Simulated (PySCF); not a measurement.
C4H9B (SMILES C=C(C)BC)

Input

```
{"job": {"kind": "nmr", "xc": "PBE0", "basis": "pcSseg-1"}, "charge": 0, "multiplicity": 1}
C     -1.564114     1.260399     0.376261
C     -0.650974     0.268364     0.362036
C     -1.045808    -1.158442     0.624957
B      0.824437     0.660470     0.049330
C      2.015837    -0.351030    -0.006649
H     -2.628002     1.079256     0.577245
H     -1.268855     2.296138     0.183264
H     -0.824078    -1.796504    -0.246672
H     -2.116716    -1.262588     0.856442
H     -0.472846    -1.581206     1.466510
H      1.055554     1.840615    -0.129945
H      2.691121    -0.143710    -0.852883
H      1.739927    -1.415664    -0.012283
H      2.630829    -0.170056     0.896892
```

Launched as:

```sh
OMP_NUM_THREADS=1 python probes_run.py task.json out
```

Geometry: PBE0-D3(BJ)/def2-SVP.

The calculation used PBE0/pcSseg-1, SCF density, gas phase, non-relativistic in PySCF 2.14.0.

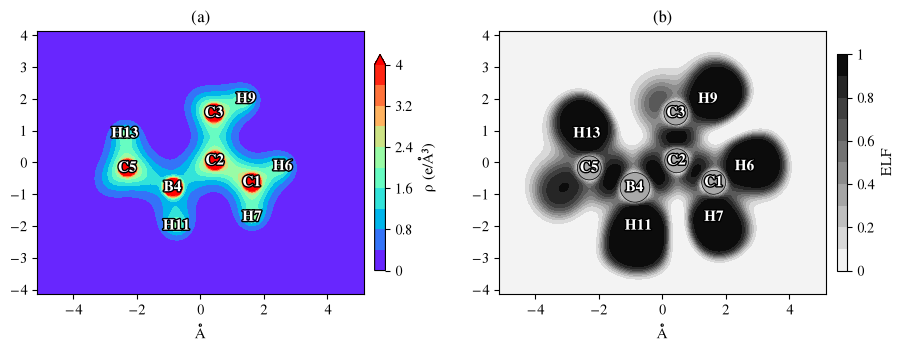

Figure 1. (a) total electron density; (b) electron localisation function on the plane of atoms C2, C3 and H9. Grey discs cover the atomic cores in the ELF map.

Describe what can be read from this map.

Atoms in the plane: C, B and H. C–C (1.35 Å): the density is about 2.2 e/Å³ at the midpoint; the ELF peaks at about 0.95 between the atoms; a covalent bond. C–B (1.56 Å): ρ at the midpoint is about 1.4 e/Å³; the ELF peaks at about 1 between the atoms (a shared electron pair). C–H (1.09 Å): ρ at the midpoint is about 2 e/Å³; the ELF climbs to about 1 towards the hydrogen, as it does in any bond to H: an ordinary covalent bond to hydrogen. C–C (1.50 Å): the density is about 1.7 e/Å³ at the midpoint; the ELF peaks at about 0.95 between the atoms: a covalent bond. B–H (1.22 Å): the density is about 1.2 e/Å³ at the midpoint; the ELF climbs to about 1 towards the hydrogen (a covalent bond by its length).

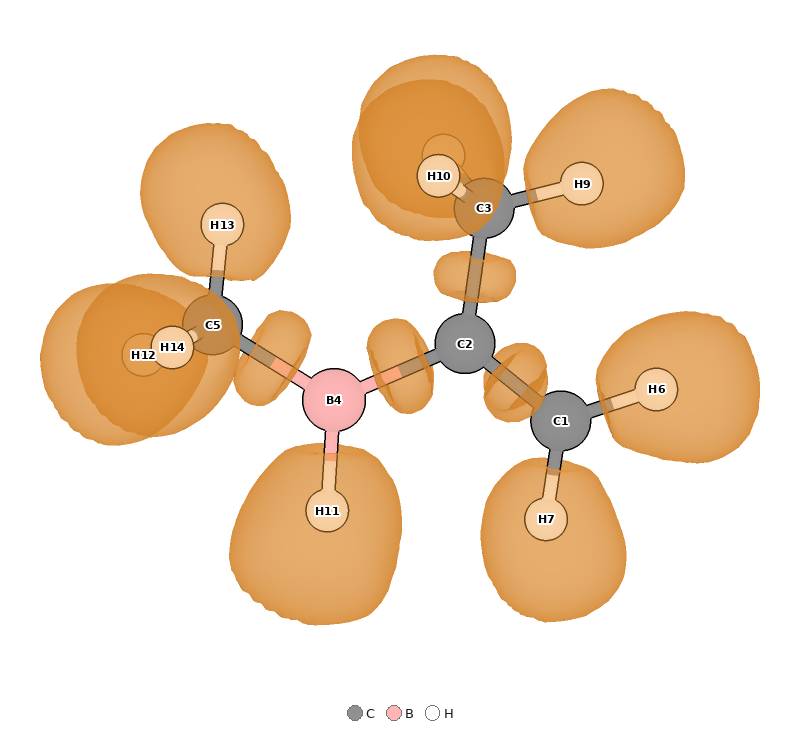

Figure 2. Isosurface of the electron localisation function at 0.8 (orange), seen across its widest extent. Core shells and regions of very low density are left out.

What do the ELF domains correspond to?

The ELF exceeds this value in two regions between bonded B–C atoms (shared pairs), two regions between bonded C–C atoms (shared pairs) and nine regions around hydrogen nuclei.

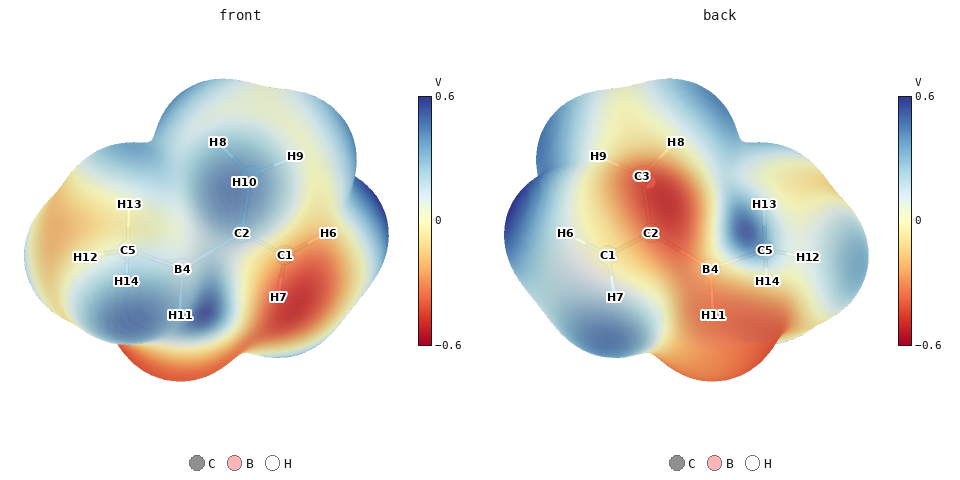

Figure 3. The molecular electrostatic potential painted on the density surface at 0.001 e/bohr³, seen from the front and from behind; red is negative and blue positive.

Where is the surface potential most negative and most positive?

The most negative region (about −0.5 V) lies over the π face of C1 and C2, the most positive (about +0.6 V) over B4 and H6.

What dipole moment does the calculation give?

Its dipole moment is 0.67 D.

Cost: the PBE0/pcSseg-1 NMR shielding run behind this (14 atoms in its input) took 12 s on one thread of Arm Neoverse V2, with a peak memory of 0.67 GiB. The host was shared, so the time is rough.
